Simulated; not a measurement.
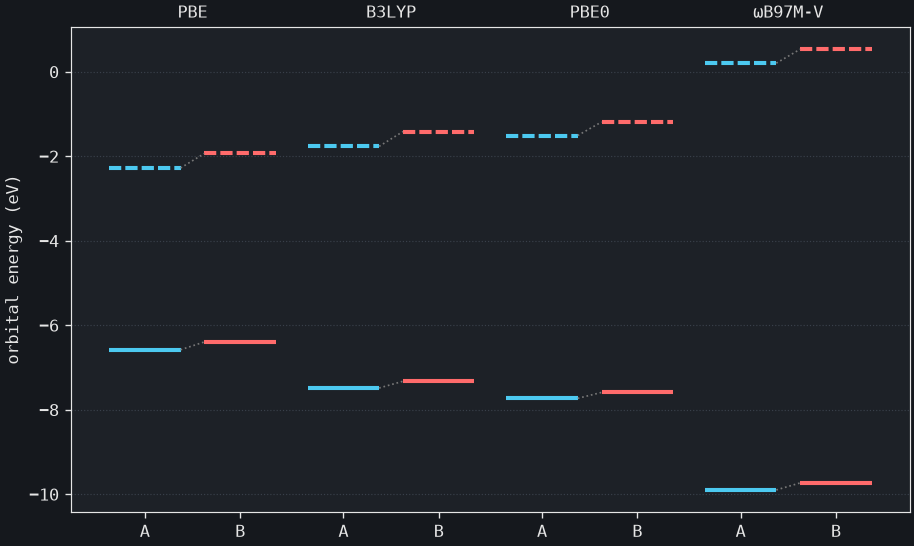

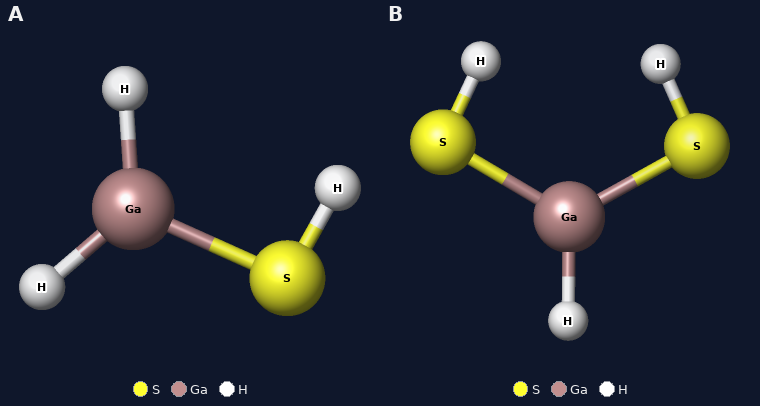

One change: A, GaH₃S (SMILES [SH][GaH2]), becomes B, GaH₃S₂ (SMILES [SH][GaH][SH]). H on Ga is replaced by SH. HOMO (solid) and LUMO (dashed) computed in def2-TZVPP at PBE0-D4/def2-TZVP geometries, both minima by their frequencies, gas phase. Empty levels above zero depend strongly on the basis.

Q: What does the change do to HOMO and LUMO?

A: PBE: the HOMO rises by 0.19 eV, the LUMO rises by 0.34 eV, and the separation goes from 4.30 to 4.46 eV. B3LYP: the HOMO rises by 0.16 eV, the LUMO rises by 0.35 eV, and the separation goes from 5.72 to 5.91 eV. PBE0: the HOMO rises by 0.14 eV, the LUMO rises by 0.32 eV, and the separation goes from 6.22 to 6.40 eV. ωB97M-V: the HOMO rises by 0.17 eV, the LUMO rises by 0.33 eV, and the separation goes from 10.10 to 10.27 eV.

Q: Do the functionals agree on the effect?

A: They agree on the direction for both levels; the HOMO shift lies between 0.14 and 0.19 eV and the LUMO shift between 0.32 and 0.35 eV, while the separations themselves differ by up to 5.8 eV between functionals.
